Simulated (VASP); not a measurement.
# MgO (Periclase): time-dependent DFT spectra

Which functionals bind an exciton in MgO (Periclase)? The cell is of the rock-salt type, one of the forms listed for this formula. The start is a cell from a database of measured crystal structures.

Main program and level: VASP 6.6.1; LDA; plane waves and PAW (Mg, O), in the first sound run; inputs show where later runs differ.

The database entry behind the starting cell differs from later determinations by our own check (about 0.1 % long), so it need not match the best structure at ambient conditions.

**1. The starting structure**

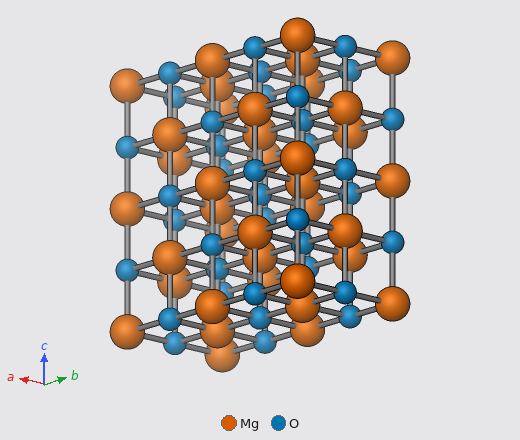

Start, viewed from a free direction; magnesium orange, oxygen blue. 1×2×2 cells are drawn. This picture shows the conventional cell, with its axes. Some periodic images of atoms are drawn too.

**2. Ground state at LDA**

The orbitals come from a self-consistent LDA run. EDIFF is tight for accurate orbitals, and a narrow smearing avoids fractional occupations.

File INCAR:

```
SYSTEM = MgO
PREC = Accurate
ENCUT = 420
EDIFF = 1E-08
NELM = 100
ISMEAR = 0
SIGMA = 0.01
LREAL = .FALSE.
ALGO = Normal
GGA = CA
NBANDS = 10
LORBIT = 11
LWAVE = .TRUE.
LCHARG = .FALSE.
KPAR = 8
```

File POSCAR:

```
MgO
1.0
    0.0000000000      2.1085000000      2.1085000000
    2.1085000000      0.0000000000      2.1085000000
    2.1085000000      2.1085000000      0.0000000000
Mg O
1 1
Direct
    0.0000000000      0.0000000000      0.0000000000
    0.5000000000      0.5000000000      0.5000000000
```

File KPOINTS:

```
Automatic mesh
0
Gamma
8 8 8
0 0 0
```

Potentials, in the order of the species: Mg and O (PBE family, release 64).

Run with:

```
> mpirun -np 8 vasp_std
```

The log of the run:

```text
[banner, memory and clock lines left out]
running    8 mpi-ranks, on    1 nodes
 distrk:  each k-point on    1 cores,    8 groups
 distr:  one band on    1 cores,    1 groups

 POSCAR found type information on POSCAR MgO
 POSCAR found :  2 types and       2 ions
|                                                                             |
|           W    W    AA    RRRRR   N    N  II  N    N   GGGG   !!!           |
|           W    W   A  A   R    R  NN   N  II  NN   N  G    G  !!!           |
|           W    W  A    A  R    R  N N  N  II  N N  N  G       !!!           |
|           W WW W  AAAAAA  RRRRR   N  N N  II  N  N N  G  GGG   !            |
|           WW  WW  A    A  R   R   N   NN  II  N   NN  G    G                |
|           W    W  A    A  R    R  N    N  II  N    N   GGGG   !!!           |
|                                                                             |
|     For optimal performance we recommend to set                             |
|       NCORE = 2 up to number-of-cores-per-socket                            |
|     NCORE specifies how many cores store one orbital (NPAR=cpu/NCORE).      |
|     This setting can greatly improve the performance of VASP for DFT.       |
|     The default, NCORE=1 might be grossly inefficient on modern             |
|     multi-core architectures or massively parallel machines. Do your        |
|     Unfortunately you need to use the default for GW and RPA                |
|     calculations (for HF NCORE is supported but not extensively tested      |
|     yet).                                                                   |
|                                                                             |

|                                                                             |
|               ----> ADVICE to this user running VASP <----                  |
|                                                                             |
|     You enforced a specific xc type in the INCAR file but a different       |
|     [... a line on the potential file left out ...]
|     I HOPE YOU KNOW WHAT YOU ARE DOING!                                     |
|                                                                             |

 LDA part: xc-table for (Slater(with rela. corr.)+CA(PZ))
 , standard interpolation
 POSCAR, INCAR and KPOINTS ok, starting setup
 FFT: planning ... GRIDC
 FFT: planning ... GRID_SOFT
 FFT: planning ... GRID
 WAVECAR not read
 entering main loop
       N       E                     dE             d eps       ncg     rms          rms(c)
DAV:   1     0.181980719888E+01    0.18198E+01   -0.42320E+03   732   0.584E+02
DAV:   2    -0.144837174619E+02   -0.16304E+02   -0.16158E+02   652   0.112E+02
DAV:   3    -0.147101140306E+02   -0.22640E+00   -0.22630E+00   686   0.116E+01
DAV:   4    -0.147105942980E+02   -0.48027E-03   -0.48026E-03   648   0.611E-01
DAV:   5    -0.147105959675E+02   -0.16695E-05   -0.16694E-05   646   0.354E-02    0.655E+00
DAV:   6    -0.133724320125E+02    0.13382E+01   -0.78860E+00   590   0.162E+01    0.223E+00
DAV:   7    -0.133341880943E+02    0.38244E-01   -0.51525E-02   632   0.206E+00    0.128E+00
DAV:   8    -0.133110927649E+02    0.23095E-01   -0.27429E-02   596   0.179E+00    0.186E-01
DAV:   9    -0.133109326011E+02    0.16016E-03   -0.14204E-04   662   0.981E-02    0.133E-01
DAV:  10    -0.133108092779E+02    0.12332E-03   -0.29613E-04   612   0.154E-01    0.791E-03
DAV:  11    -0.133108090031E+02    0.27482E-06   -0.35915E-06   632   0.110E-02    0.289E-03
DAV:  12    -0.133108092448E+02   -0.24174E-06   -0.11283E-07   650   0.265E-03    0.635E-04
DAV:  13    -0.133108092581E+02   -0.13297E-07   -0.42755E-09   342   0.727E-04    0.382E-05
DAV:  14    -0.133108092600E+02   -0.18599E-08   -0.12313E-10   320   0.111E-04
   1 F= -.13310809E+02 E0= -.13310809E+02  d E =-.948069E-38
 writing wavefunctions
```

Wall time 3 s (8 MPI ranks of AMD EPYC 7R43, shared host); peak memory 0.71 GiB.

Lines that name or quote the potential files are left out of all logs, and their timing lines are given in words.

Parts of OUTCAR (step 2):

```text
ion  position               nearest neighbor table
   1  0.000  0.000  0.000-   2 2.11   2 2.11   2 2.11   2 2.11   2 2.11   2 2.11
   2  0.500  0.500  0.500-   1 2.11   1 2.11   1 2.11   1 2.11   1 2.11   1 2.11

  LATTYP: Found a face centered cubic cell.
 ALAT       =     4.2170000000

 Subroutine GETGRP returns: Found 48 space group operations
 (whereof 48 operations were pure point group operations)

The static configuration has the point symmetry O_h .

 Found     29 irreducible k-points:

   k-points           NKPTS =     29   k-points in BZ     NKDIM =     29   number of bands    NBANDS=     10

   dimension x,y,z NGX =    20 NGY =   20 NGZ =   20
   dimension x,y,z NGXF=    40 NGYF=   40 NGZF=   40

   ENCUT  =  420.0 eV  30.87 Ry    5.56 a.u.   4.98  4.98  4.98*2*pi/ulx,y,z

   NELECT =       8.0000    total number of electrons

 k-points in reciprocal lattice and weights: Automatic mesh
   0.00000000  0.00000000  0.00000000       0.002
   0.12500000  0.00000000  0.00000000       0.016
   0.25000000  0.00000000  0.00000000       0.016
   0.37500000  0.00000000  0.00000000       0.016
   0.50000000  0.00000000  0.00000000       0.008
   0.12500000  0.12500000  0.00000000       0.012
   0.25000000  0.12500000  0.00000000       0.047
   0.37500000  0.12500000  0.00000000       0.047
   0.50000000  0.12500000  0.00000000       0.047
[...]
-0.37500000  0.50000000  0.12500000       0.023
  -0.25000000  0.50000000  0.25000000       0.012

 average (electrostatic) potential at core
       1 -34.4839       2 -69.5826

 E-fermi :   2.8805

 k-point     1 :       0.0000    0.0000    0.0000
  band No.  band energies     occupation
      1     -14.1835      2.00000
      2       2.7926      2.00000
      3       2.7926      2.00000
      4       2.7926      2.00000
      5       7.4363      0.00000
      6      18.3106      0.00000
      7      18.3106      0.00000
      8      18.3106      0.00000
      9      22.3122      0.00000
    ...

 k-point     2 :       0.1250    0.0000    0.0000
  band No.  band energies     occupation
      1     -14.0166      2.00000
      2       1.8245      2.00000
      3       2.6847      2.00000
      4       2.6848      2.00000
      5       8.3413      0.00000
      6      16.6614      0.00000
      7      18.6680      0.00000
      8      18.6680      0.00000
      9      22.9854      0.00000
    ...

 k-point     3 :       0.2500    0.0000    0.0000
  band No.  band energies     occupation
      1     -13.5754      2.00000
      2       0.1045      2.00000
      3       2.4435      2.00000
      4       2.4435      2.00000
      5       9.7578      0.00000
      6      15.1379      0.00000
      7      19.1533      0.00000
      8      19.1533      0.00000
      9      22.5946      0.00000
    ...

  Total       -1.1702222     -1.1702222     -1.1702222      0.0000000      0.0000000      0.0000000
  in kB     -100.0064685   -100.0064685   -100.0064685      0.0000000      0.0000000      0.0000000
  external PRESSURE =    -100.0064685 kB  Pullay stress =       0.0000000 kB

  energy-cutoff  :      420.00
  volume of cell :       18.75
      direct lattice vectors                 reciprocal lattice vectors
     0.000000000  2.108500000  2.108500000    -0.237135404  0.237135404  0.237135404
     2.108500000  0.000000000  2.108500000     0.237135404 -0.237135404  0.237135404
     2.108500000  2.108500000  0.000000000     0.237135404  0.237135404 -0.237135404

 POSITION                                       TOTAL-FORCE (eV/Angst)
 -----------------------------------------------------------------------------------
      0.00000      0.00000      0.00000        -0.000000      0.000000     -0.000000
      2.10850      2.10850      2.10850         0.000000     -0.000000      0.000000
 -----------------------------------------------------------------------------------
    total drift:                                0.000000      0.000000      0.000000

  FREE ENERGIE OF THE ION-ELECTRON SYSTEM (eV)
  ---------------------------------------------------
  free  energy   TOTEN  =       -13.3108092600 eV

  energy  without entropy=      -13.3108092600  energy(sigma->0) =      -13.31080926

 total charge
# of ion       s       p       d       tot
------------------------------------------
    1        0.151   0.183   0.082   0.416
    2        1.546   3.542   0.000   5.088
--------------------------------------------------
tot          1.698   3.725   0.082   5.504

[... 3 further parts left out ...]
```

The gap is read on the k-mesh alone, so it is an upper bound where the band edges lie off the mesh. The PAW data sets were made with PBE, though LDA sets exist; this is a small mismatch.

Numbers from this step:

- free energy (TOTEN): -13.31 eV
- Fermi energy: 2.881 eV
- pressure: -10.00 GPa
- gap on the k-mesh: 4.644 eV
- least direct gap on the k-mesh: 4.644 eV

**3. Empty bands, functional LDA**

ALGO = Exact diagonalises the converged Hamiltonian in one step, and LOPTICS writes the k-derivatives of the orbitals (WAVEDER), which give the transition dipoles.

File INCAR:

```
SYSTEM = MgO
PREC = Accurate
ENCUT = 420
ISMEAR = 0
SIGMA = 0.01
LREAL = .FALSE.
GGA = CA
NBANDS = 24
ALGO = Exact
NELM = 1
LWAVE = .TRUE.
LCHARG = .FALSE.
LOPTICS = .TRUE.
NEDOS = 1000
CSHIFT = 0.1
```

POSCAR is that of step 2.

KPOINTS is that of step 2.

Run with:

```
> mpirun -np 8 vasp_std
```

The log of the run:

```text
[banner, memory and clock lines left out]
running    8 mpi-ranks, on    1 nodes
 distrk:  each k-point on    8 cores,    1 groups
 distr:  one band on    1 cores,    8 groups

 POSCAR found type information on POSCAR MgO
 POSCAR found :  2 types and       2 ions
 [... a notice as in an earlier step ...]

 [... a notice as in an earlier step ...]

 LDA part: xc-table for (Slater(with rela. corr.)+CA(PZ))
 , standard interpolation
 found WAVECAR, reading the header
  number of bands has changed, file:    10 present:    24
  trying to continue reading WAVECAR, but it might fail
 POSCAR, INCAR and KPOINTS ok, starting setup
 FFT: planning ... GRIDC
 FFT: planning ... GRID_SOFT
 FFT: planning ... GRID
 reading WAVECAR
 random initialization beyond band           10
 the WAVECAR file was read successfully
 initial charge from wavefunction
 entering main loop
       N       E                     dE             d eps       ncg     rms          rms(c)
DIA:   1    -0.133108092604E+02   -0.13311E+02    0.00000E+00     0   0.000E+00
   1 F= -.13310809E+02 E0= -.13310809E+02  d E =-.622059E-34
 writing wavefunctions
 optical routines
 imaginary and real dielectric function
 recalculating local potential from charge density
 direction            1
 direction            2
 direction            3
```

Wall time 4.4 s (8 MPI ranks); peak memory 0.7 GiB.

Parts of OUTCAR (step 3):

```text
The static configuration has the point symmetry O_h .

 Found     29 irreducible k-points:

   k-points           NKPTS =     29   k-points in BZ     NKDIM =     29   number of bands    NBANDS=     24

   NELECT =       8.0000    total number of electrons

 E-fermi :   2.8753

 k-point     2 :       0.1250    0.0000    0.0000
  band No.  band energies     occupation
      1     -14.0166      2.00000
      2       1.8245      2.00000
      3       2.6848      2.00000
      4       2.6848      2.00000
      5       8.3413      0.00000
      6      16.6614      0.00000
      7      18.6680      0.00000
      8      18.6680      0.00000
      9      22.9854      0.00000
    ...

 k-point     4 :       0.3750    0.0000    0.0000
  band No.  band energies     occupation
      1     -13.0740      2.00000
      2      -1.3269      2.00000
      3       2.2172      2.00000
      4       2.2172      2.00000
      5      10.4388      0.00000
      6      14.9571      0.00000
      7      18.9701      0.00000
      8      18.9701      0.00000
      9      23.6465      0.00000
    ...

  Total       -1.1702397     -1.1702397     -1.1702397     -0.0000000      0.0000000      0.0000000
  in kB     -100.0079643   -100.0079643   -100.0079643     -0.0000000      0.0000000      0.0000000
  external PRESSURE =    -100.0079643 kB  Pullay stress =       0.0000000 kB

 POSITION                                       TOTAL-FORCE (eV/Angst)
 -----------------------------------------------------------------------------------
      0.00000      0.00000      0.00000         0.000000     -0.000000     -0.000000
      2.10850      2.10850      2.10850        -0.000000      0.000000      0.000000
 -----------------------------------------------------------------------------------
    total drift:                                0.000000      0.000000      0.000000

  FREE ENERGIE OF THE ION-ELECTRON SYSTEM (eV)
  ---------------------------------------------------
  free  energy   TOTEN  =       -13.3108092604 eV

  energy  without entropy=      -13.3108092604  energy(sigma->0) =      -13.31080926

 plasma frequency squared (from intraband transitions) (eV^2)
  --------------------------------------------------------------------------------------
       0.000       0.000      -0.000
       0.000       0.000       0.000
      -0.000       0.000       0.000

[... 12 parts as in an earlier step ...]
```

WAVECAR now holds 24 bands for 8 electrons. Its independent-particle dielectric tensor has xx, yy, zz = 3.2, 3.2, 3.2 on this mesh, which isn't tested for convergence in mesh or bands and lacks local fields.

(Continued in part 2 of 5.)

[Lines on the potential files, build, host, timing and source positions are cut from VASP's logs without a mark.]

[Logs are printed without paths, hosts, clocks, repeated set-up lines and the standing remarks that a program may print on its own settings, such as how far it seeks lower states.]

[Hosts, paths, dates, database ids (printed as entryN), source tags and the programs' standing remarks are cut or masked in the printed files.]

[Pressures printed for these runs are not shown converged in the cutoff: they can be off by several GPa and have the wrong sign.]

[In band tables of VASP the shares of atoms and orbitals are scaled to a sum of 1 inside the atoms' spheres.]
